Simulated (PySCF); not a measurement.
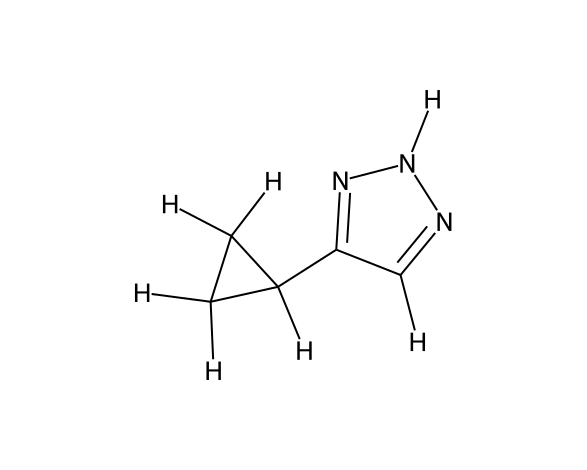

> Transcribe the drawing into SMILES.

c1n[nH]nc1C1CC1

> What is the molecular formula?

C5H7N3.

The parts below concern this one geometry. Atoms keep their numbers from picture to picture. The computed structure is the end point of a PBE0-D3(BJ)/def2-SVP optimisation. No frequency run is at hand to confirm it as a minimum.

**Polarisability**

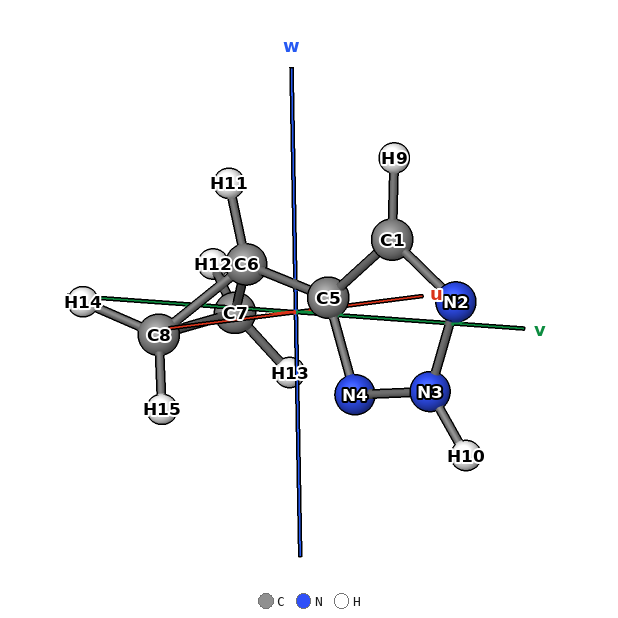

The lines u, v and w are the principal axes of the static dipole polarisability. No frequency run is at hand to confirm it as a minimum. Level of theory: ωB97X-D/def2-SVPD in benzene (IEF-PCM) (PySCF 2.14.0).

> Along which axis is the molecule most polarisable, and along which least?

Most along v (nearly parallel to the N3–N4 bond), least along u (nearly parallel to the C7–C8 bond).

> Give the three principal values.

u 65.1, v 106.7, w 85.5 bohr³; mean 85.8, anisotropy 36.0 bohr³.

**Bond orders**

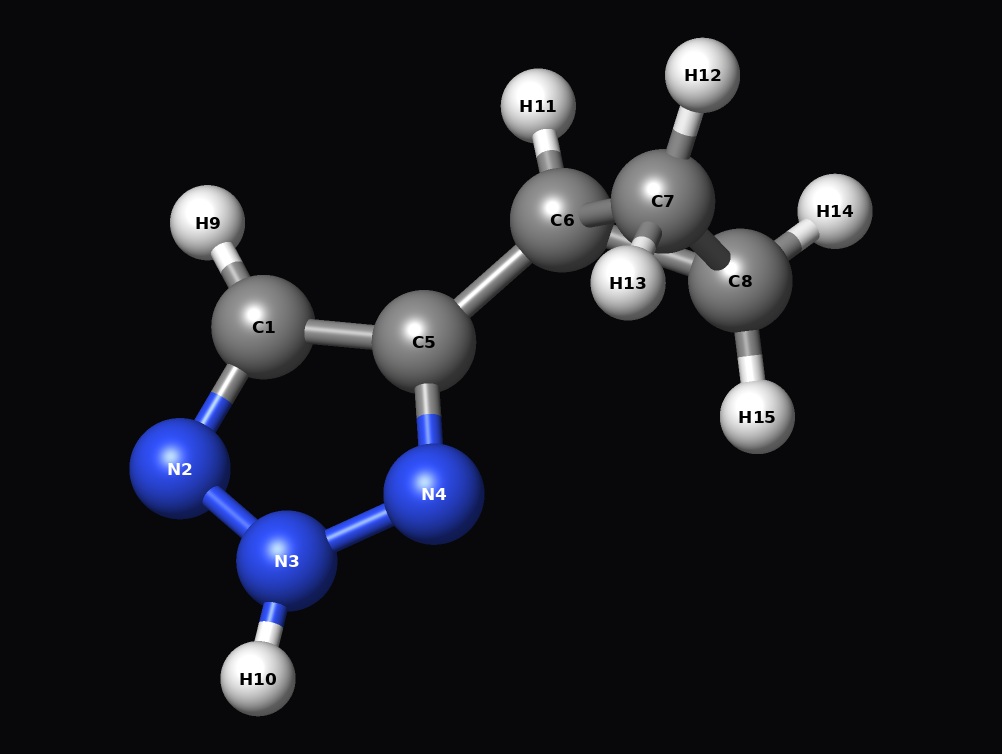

Every bond is drawn as one stick. No frequency run is at hand to confirm it as a minimum. Level of theory: PBE0/pcSseg-1 in benzene (IEF-PCM) (PySCF 2.14.0).

List the Mayer bond orders of C1–N2, C1–C5, N2–N3, N3–N4, N4–C5, C5–C6, C6–C7, C6–C8, C7–C8 (bonds between heavy atoms, one of each equivalent set). Atoms whose distances differ by more than 0.02 Å in this geometry are listed apart.

```csv
bond,Mayer order,length (Å)
C1–N2,1.50,1.329
C1–C5,1.30,1.412
N2–N3,1.26,1.309
N3–N4,1.25,1.315
N4–C5,1.47,1.333
C5–C6,0.96,1.473
C6–C7,0.94,1.509
C6–C8,0.94,1.506
C7–C8,0.97,1.492
```

**NMR shielding**

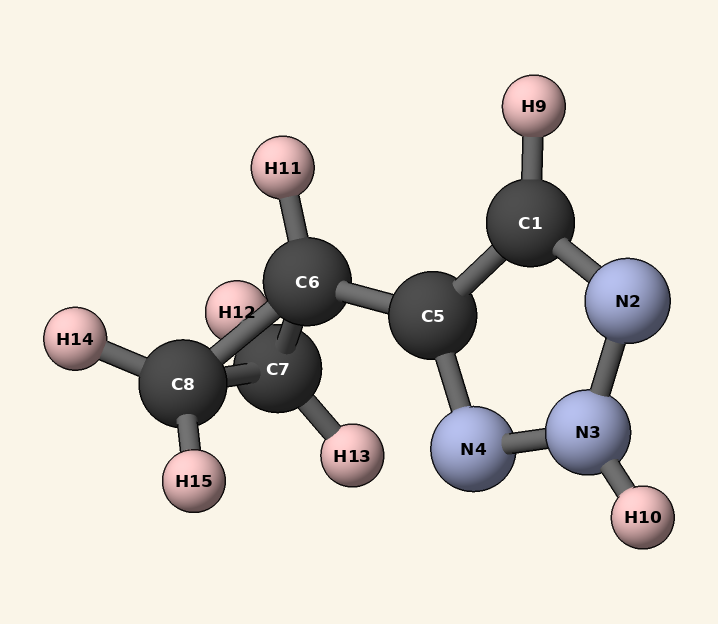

No frequency run is at hand to confirm it as a minimum. Properties computed with GIAO PBE0/pcSseg-1 NMR shielding, non-relativistic, gas phase (PySCF 2.14.0). Principal shieldings σ11 ≤ σ22 ≤ σ33, span Ω = σ33 − σ11, skew κ = 3(σiso − σ22)/Ω.

Give the shielding tensors of the C atoms.

```
atom    σ11    σ22    σ33   σiso      Ω      κ
  C1  −36.7   54.0  126.6   48.0  163.3  −0.11
  C5  −34.6   −0.5  123.4   29.5  158.0   0.57
  C6  143.5  161.7  221.3  175.5   77.9   0.53
  C7  135.7  170.5  205.0  170.4   69.3   0.00
  C8  140.7  170.7  205.7  172.4   64.9   0.08
```

Shieldings and span in ppm.

Wall times with 15 atoms in the input: PBE0/pcSseg-1 NMR shielding (2 runs), 20 to 21 s each; TDDFT wB97X-D/def2-SVPD, 39 s; PBE0-D3(BJ)/def2-SVP geometry optimisation, 60 s. They ran on one thread of Arm Neoverse V2. This isn't a like-for-like benchmark. The hosts were shared with other jobs.
